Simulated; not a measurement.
Run report: C$_{5}$H$_{15}$Al, nudged elastic band (part 2 of 2)

C$_{5}$H$_{15}$Al; RKS PBE/6-31G*. It belongs to a series of runs on one base structure; here: band between the two ends.

Geometry of the input (Å):
```
Al -0.0634  0.3192  0.1159
C  -0.1593  0.6092  2.0768
H  -1.0811  0.2023  2.5289
H  0.7031  0.1718  2.6115
H  -0.1473  1.6926  2.3074
C  1.6895  0.3592  -0.8310
H  1.7309  -0.5059  -1.5256
H  1.6834  1.2413  -1.5073
C  2.9550  0.3904  0.0488
H  3.8855  0.4281  -0.5493
H  2.9652  1.2693  0.7192
H  3.0248  -0.5027  0.6970
C  -1.7468  0.1202  -0.9316
H  -2.3824  -0.6389  -0.4310
H  -2.3197  1.0651  -0.8182
C  -1.6012  -0.2193  -2.4278
H  -2.5779  -0.2877  -2.9438
H  -1.0052  0.5410  -2.9640
H  -1.0891  -1.1869  -2.5796
H  0.2455  -2.5972  0.2981
H  0.1836  -2.3880  1.0184
```

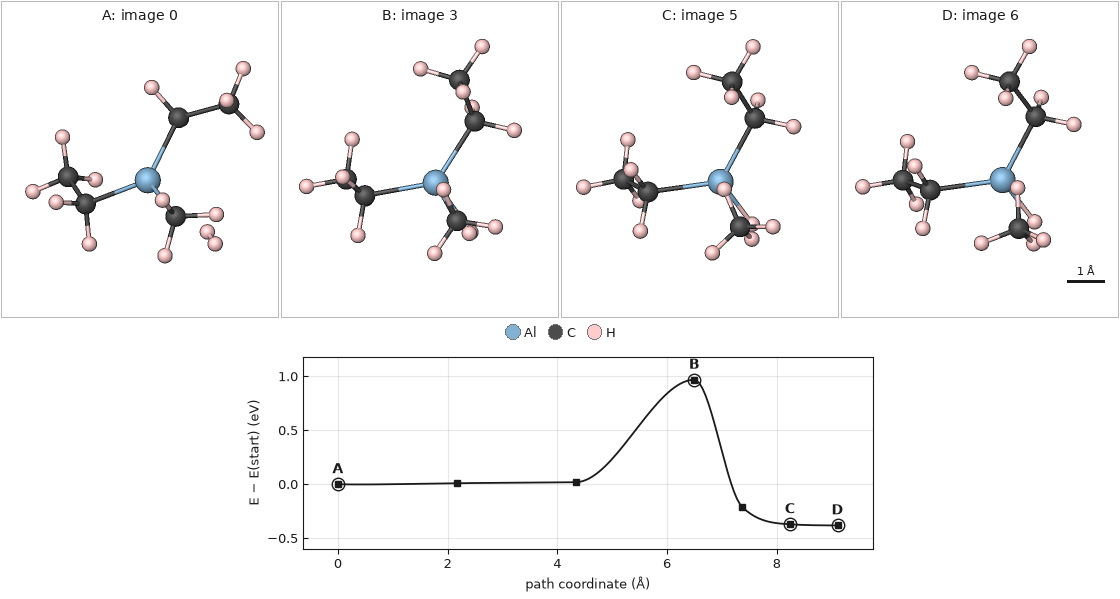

**Figure 1.** Images of the last band (counted from 0; ball-and-stick, seen at a tilt) above the energy along the path; the line is a cubic interpolation that uses the forces. The highest image is number 3, 0.969 eV above the start and 1.350 eV above the end (the climbing image); the end lies 0.381 eV below the start. The path is 9.11 Å long. The band converged in 27 iterations.

```
Total energy: -12012.86425640 eV, -441.4646188108 hartree
Atom 0 at     0.106254    -0.481677    -0.050775 Å, force    -0.000231     0.002131     0.001498 eV/Å
Atom 1 at    -0.140712    -0.379631     2.104354 Å, force     0.002148    -0.004586     0.002116 eV/Å
Atom 2 at    -1.179006    -0.337848     2.472858 Å, force     0.000166    -0.000061    -0.000211 eV/Å
Atom 3 at     0.477601    -0.935864     2.830404 Å, force    -0.000029     0.001086     0.000021 eV/Å
Atom 4 at     0.251750     0.658034     2.119764 Å, force    -0.001502     0.000278    -0.000856 eV/Å
Atom 5 at     2.031343    -0.322713    -0.503252 Å, force     0.001497     0.000492     0.001153 eV/Å
Atom 6 at     2.599418    -1.036993     0.123764 Å, force     0.000136    -0.000494    -0.000512 eV/Å
Atom 7 at     2.193643    -0.655507    -1.546550 Å, force     0.000167    -0.000328    -0.000682 eV/Å
Atom 8 at     2.601869     1.100123    -0.322983 Å, force    -0.001405    -0.000325     0.001061 eV/Å
Atom 9 at     3.678751     1.153263    -0.571474 Å, force    -0.000079    -0.000609    -0.000504 eV/Å
Atom 10 at     2.088098     1.834749    -0.969493 Å, force     0.000075     0.000790     0.000527 eV/Å
Atom 11 at     2.497802     1.457916     0.718049 Å, force     0.000176    -0.000908    -0.000426 eV/Å
Atom 12 at    -1.490831     0.316513    -0.915422 Å, force     0.005504    -0.004230    -0.001094 eV/Å
Atom 13 at    -2.392950    -0.082194    -0.412157 Å, force    -0.000647     0.000133    -0.001821 eV/Å
Atom 14 at    -1.498653     1.404915    -0.704834 Å, force     0.000274    -0.000638    -0.002496 eV/Å
Atom 15 at    -1.593647     0.086747    -2.437556 Å, force    -0.005384     0.003528     0.001538 eV/Å
Atom 16 at    -2.488096     0.571404    -2.872680 Å, force    -0.000516    -0.000595    -0.001915 eV/Å
Atom 17 at    -0.716550     0.490219    -2.975215 Å, force     0.000202     0.000141     0.001808 eV/Å
Atom 18 at    -1.656307    -0.988099    -2.684623 Å, force     0.000356    -0.000374     0.001720 eV/Å
Atom 19 at    -0.243697    -2.188311     0.320004 Å, force    -0.000290     0.000162    -0.001247 eV/Å
Atom 20 at    -0.232982    -1.581948     1.190720 Å, force    -0.000617     0.004405     0.000321 eV/Å
Dipole moment:     0.005329     0.073787     0.146511 e Å
this run last wrote the band of iteration 27 to [file]; this run last wrote the band within `neb.f_tol` of iteration 18 to [file]
```

### The last band as extended XYZ (Å, eV, eV/Å)
```
21
Properties=species:S:1:pos:R:3:forces:R:3 image=0 energy=-12013.83292
Al   -0.0634    0.3192    0.1159   -0.0010   0.0144  -0.0026
C    -0.1593    0.6092    2.0768    0.0012  -0.0029   0.0039
H    -1.0811    0.2023    2.5289    0.0023   0.0009   0.0002
H     0.7031    0.1718    2.6115   -0.0027   0.0011   0.0003
H    -0.1473    1.6926    2.3074   -0.0006  -0.0027  -0.0035
C     1.6895    0.3592   -0.8310    0.0238  -0.0049  -0.0111
H     1.7309   -0.5059   -1.5256    0.0011   0.0184   0.0142
H     1.6834    1.2413   -1.5073   -0.0013  -0.0152   0.0165
C     2.9550    0.3904    0.0488   -0.0191  -0.0011   0.0101
H     3.8855    0.4281   -0.5493   -0.0007  -0.0006   0.0019
H     2.9652    1.2693    0.7192   -0.0014  -0.0190  -0.0152
H     3.0248   -0.5027    0.6970   -0.0020   0.0175  -0.0155
C    -1.7468    0.1202   -0.9316   -0.0016  -0.0066  -0.0031
H    -2.3824   -0.6389   -0.4310   -0.0010   0.0016  -0.0018
H    -2.3197    1.0651   -0.8182    0.0034  -0.0014   0.0005
C    -1.6012   -0.2193   -2.4278    0.0016   0.0003   0.0039
H    -2.5779   -0.2877   -2.9438   -0.0001  -0.0005   0.0000
H    -1.0052    0.5410   -2.9640   -0.0009  -0.0018   0.0015
H    -1.0891   -1.1869   -2.5796   -0.0013   0.0015   0.0005
H     0.2455   -2.5972    0.2981    0.0001   0.0018  -0.0018
H     0.1836   -2.3880    1.0184    0.0002  -0.0007   0.0010
21
Properties=species:S:1:pos:R:3:forces:R:3 image=1 energy=-12013.82270
Al   -0.0024    0.2090    0.1421   -0.0001   0.0009  -0.0011
C    -0.0910    0.4115    2.1144   -0.0006   0.0009   0.0000
H    -1.0753    0.1368    2.5330    0.0004   0.0004  -0.0001
H     0.6767   -0.1901    2.6345    0.0004   0.0006  -0.0002
H     0.0961    1.4635    2.4057    0.0003   0.0005  -0.0005
C     1.7698    0.0919   -0.7638    0.0000   0.0012   0.0001
H     2.0123   -0.9864   -0.8771   -0.0009   0.0002  -0.0022
H     1.6752    0.4617   -1.8038   -0.0004   0.0025  -0.0004
C     2.9403    0.8018   -0.0538    0.0005  -0.0007   0.0007
H     3.9054    0.6472   -0.5729    0.0003  -0.0005   0.0006
H     2.7810    1.8938    0.0051    0.0011  -0.0001   0.0024
H     3.0690    0.4431    0.9831    0.0005  -0.0022   0.0007
C    -1.6889    0.1971   -0.9188    0.0003  -0.0007  -0.0001
H    -2.3905   -0.5230   -0.4501   -0.0002  -0.0002   0.0000
H    -2.1776    1.1832   -0.7674   -0.0005  -0.0001  -0.0005
C    -1.5658   -0.0921   -2.4271   -0.0009  -0.0004   0.0005
H    -2.5421   -0.0532   -2.9469   -0.0004  -0.0010   0.0000
H    -0.9032    0.6347   -2.9304   -0.0005  -0.0005  -0.0001
H    -1.1395   -1.0935   -2.6182   -0.0001  -0.0006   0.0004
H    -0.2202   -2.8736    0.2494    0.0002  -0.0001  -0.0001
H    -0.2362   -2.6802    0.9761    0.0004   0.0001  -0.0001
21
Properties=species:S:1:pos:R:3:forces:R:3 image=2 energy=-12013.81377
Al    0.0432    0.0340    0.2529    0.0012   0.0121   0.0006
C    -0.1242    0.1610    2.2273   -0.0003  -0.0018   0.0004
H    -1.1387   -0.0824    2.5901    0.0000   0.0001   0.0011
H     0.5906   -0.4929    2.7588    0.0002   0.0007   0.0006
H     0.0905    1.1932    2.5662   -0.0004   0.0009  -0.0002
C     1.8525   -0.1956   -0.5547    0.0001  -0.0007  -0.0005
H     2.3447   -1.0777   -0.0980    0.0006  -0.0009  -0.0008
H     1.7703   -0.4249   -1.6344   -0.0010   0.0004  -0.0004
C     2.7613    1.0402   -0.3577   -0.0010   0.0002   0.0009
H     3.7744    0.8882   -0.7763   -0.0003  -0.0011  -0.0007
H     2.3480    1.9400   -0.8502    0.0004   0.0002   0.0009
H     2.8912    1.2887    0.7116    0.0008  -0.0004  -0.0002
C    -1.5738    0.3198   -0.8771    0.0013  -0.0028   0.0014
H    -2.4107   -0.2667   -0.4461   -0.0014   0.0002  -0.0012
H    -1.8875    1.3764   -0.7369    0.0010  -0.0003  -0.0004
C    -1.4379    0.0190   -2.3820   -0.0020  -0.0002  -0.0002
H    -2.3678    0.2339   -2.9425    0.0007  -0.0014  -0.0003
H    -0.6342    0.6169   -2.8479    0.0006  -0.0004   0.0013
H    -1.1901   -1.0422   -2.5667    0.0007  -0.0008   0.0013
H    -0.3687   -2.7847    0.0686   -0.0006  -0.0014  -0.0019
H    -0.4402   -2.6610    0.8079   -0.0007  -0.0027  -0.0017
21
Properties=species:S:1:pos:R:3:forces:R:3 image=3 energy=-12012.86422
Al    0.1063   -0.4817   -0.0508   -0.0002   0.0021   0.0015
C    -0.1407   -0.3796    2.1044    0.0021  -0.0046   0.0021
H    -1.1790   -0.3378    2.4729    0.0002  -0.0001  -0.0002
H     0.4776   -0.9359    2.8304    0.0000   0.0011   0.0000
H     0.2517    0.6580    2.1198   -0.0015   0.0003  -0.0009
C     2.0313   -0.3227   -0.5033    0.0015   0.0005   0.0012
H     2.5994   -1.0370    0.1238    0.0001  -0.0005  -0.0005
H     2.1936   -0.6555   -1.5466    0.0002  -0.0003  -0.0007
C     2.6019    1.1001   -0.3230   -0.0014  -0.0003   0.0011
H     3.6788    1.1533   -0.5715   -0.0001  -0.0006  -0.0005
H     2.0881    1.8347   -0.9695    0.0001   0.0008   0.0005
H     2.4978    1.4579    0.7180    0.0002  -0.0009  -0.0004
C    -1.4908    0.3165   -0.9154    0.0055  -0.0042  -0.0011
H    -2.3929   -0.0822   -0.4122   -0.0006   0.0001  -0.0018
H    -1.4987    1.4049   -0.7048    0.0003  -0.0006  -0.0025
C    -1.5936    0.0867   -2.4376   -0.0054   0.0035   0.0015
H    -2.4881    0.5714   -2.8727   -0.0005  -0.0006  -0.0019
H    -0.7166    0.4902   -2.9752    0.0002   0.0001   0.0018
H    -1.6563   -0.9881   -2.6846    0.0004  -0.0004   0.0017
H    -0.2437   -2.1883    0.3200   -0.0003   0.0002  -0.0012
H    -0.2330   -1.5819    1.1907   -0.0006   0.0044   0.0003
21
Properties=species:S:1:pos:R:3:forces:R:3 image=4 energy=-12014.04280
Al    0.1130   -0.7267   -0.3105    0.0025  -0.1498  -0.1636
C    -0.1585   -0.4254    2.2994   -0.0250  -0.0651   0.1260
H    -1.1817   -0.2542    2.6583   -0.0139   0.0387   0.1160
H     0.5010   -0.7843    3.1004   -0.0035   0.0667   0.1724
H     0.2526    0.5237    1.9144   -0.0036  -0.1152  -0.1324
C     2.0395   -0.2971   -0.5310    0.0042   0.0034  -0.0142
H     2.6045   -0.9950    0.1196   -0.0075   0.0075  -0.0072
H     2.2665   -0.6477   -1.5609    0.0532   0.0015  -0.0156
C     2.5730    1.1355   -0.3565   -0.0157   0.0080  -0.0020
H     3.6513    1.2096   -0.5947   -0.0097   0.0134   0.0082
H     2.0474    1.8535   -1.0106   -0.0112   0.0076  -0.0004
H     2.4523    1.4970    0.6814   -0.0229  -0.0028  -0.0014
C    -1.4744    0.2990   -0.9236    0.0243  -0.0028  -0.0050
H    -2.3714   -0.0885   -0.4018    0.0165   0.0161  -0.0081
H    -1.4446    1.3853   -0.7215    0.0496   0.0016  -0.0071
C    -1.6192    0.0483   -2.4435   -0.0178   0.0169  -0.0127
H    -2.5287    0.5143   -2.8667   -0.0148   0.0102  -0.0071
H    -0.7592    0.4535   -3.0084   -0.0159   0.0111  -0.0182
H    -1.6783   -1.0320   -2.6763   -0.0143   0.0112  -0.0087
H    -0.1815   -2.3015   -0.0384    0.0252  -0.0774  -0.2692
H    -0.2104   -1.2842    1.5839    0.0006   0.1991   0.2504
21
Properties=species:S:1:pos:R:3:forces:R:3 image=5 energy=-12014.20370
Al    0.1861   -0.9005   -0.4532    0.0009  -0.0042  -0.0008
C    -0.1526   -0.3695    2.4506   -0.0030  -0.0029   0.0055
H    -1.1559   -0.0699    2.7857    0.0010   0.0070   0.0067
H     0.5065   -0.5481    3.3130   -0.0006   0.0093   0.0104
H     0.2804    0.4419    1.8413    0.0020  -0.0063  -0.0034
C     2.0916   -0.3414   -0.5600    0.0055  -0.0033  -0.0034
H     2.6737   -0.9529    0.1579    0.0021   0.0007   0.0013
H     2.4396   -0.6930   -1.5556    0.0102  -0.0017  -0.0003
C     2.4444    1.1488   -0.3970   -0.0088  -0.0011   0.0000
H     3.5219    1.3439   -0.5569   -0.0053   0.0044   0.0036
H     1.8905    1.7842   -1.1108   -0.0063  -0.0027  -0.0024
H     2.2019    1.5196    0.6159   -0.0114  -0.0009  -0.0012
C    -1.3640    0.2319   -0.9748    0.0135  -0.0107  -0.0110
H    -2.2540   -0.0700   -0.3892    0.0049   0.0026  -0.0025
H    -1.2000    1.3033   -0.7542    0.0126  -0.0007  -0.0038
C    -1.6607    0.0509   -2.4831   -0.0108   0.0083   0.0030
H    -2.5651    0.6022   -2.8030   -0.0006   0.0088   0.0026
H    -0.8275    0.4147   -3.1122   -0.0025  -0.0017  -0.0045
H    -1.8272   -1.0103   -2.7472   -0.0072   0.0042   0.0001
H    -0.0969   -2.4814   -0.2466    0.0051  -0.0087  -0.0141
H    -0.2395   -1.3213    1.8922   -0.0013  -0.0003   0.0142
21
Properties=species:S:1:pos:R:3:forces:R:3 image=6 energy=-12014.21423
Al    0.2628   -0.9582   -0.5009    0.0012  -0.0040  -0.0057
C    -0.1809   -0.3756    2.4734    0.0001  -0.0015   0.0002
H    -1.1579    0.1252    2.4132    0.0059  -0.0024   0.0024
H     0.1234   -0.4839    3.5258   -0.0039   0.0008  -0.0013
H     0.5804    0.2344    1.9577   -0.0030  -0.0048  -0.0004
C     2.1474   -0.3267   -0.5771    0.0077   0.0096   0.0009
H     2.7399   -0.8713    0.1853   -0.0062   0.0041  -0.0043
H     2.5547   -0.6908   -1.5452   -0.0032   0.0019   0.0088
C     2.3895    1.1907   -0.4590   -0.0060  -0.0089   0.0029
H     3.4575    1.4566   -0.5732   -0.0050   0.0043   0.0010
H     1.8290    1.7559   -1.2254    0.0082  -0.0057   0.0061
H     2.0662    1.5832    0.5234    0.0028  -0.0026  -0.0124
C    -1.2908    0.1947   -0.9660   -0.0001   0.0018  -0.0014
H    -2.1500   -0.0637   -0.3169    0.0015   0.0005   0.0009
H    -1.0640    1.2586   -0.7625   -0.0004   0.0013  -0.0001
C    -1.7077    0.0295   -2.4466    0.0003  -0.0014   0.0015
H    -2.5902    0.6460   -2.7026    0.0000   0.0004   0.0013
H    -0.9001    0.3292   -3.1398   -0.0010  -0.0005  -0.0002
H    -1.9696   -1.0174   -2.6867    0.0002   0.0003   0.0008
H     0.0095   -2.5447   -0.3021   -0.0006  -0.0007  -0.0008
H    -0.2560   -1.3886    2.0381    0.0018   0.0075  -0.0002
```

### Summary

| quantity | value |
| --- | --- |
| outcome | converged |
| highest image above the start | 0.969 eV |
| highest image above the end | 1.350 eV |
| hardware | 4 threads of Arm Neoverse V2, 24 GiB of memory available, shared host |
| wall time | 4.4 min (CPU time 17 min) |
| peak memory | 0.2 GiB |

### Notes

Whether the highest image is a saddle point, and of what order, was not checked.
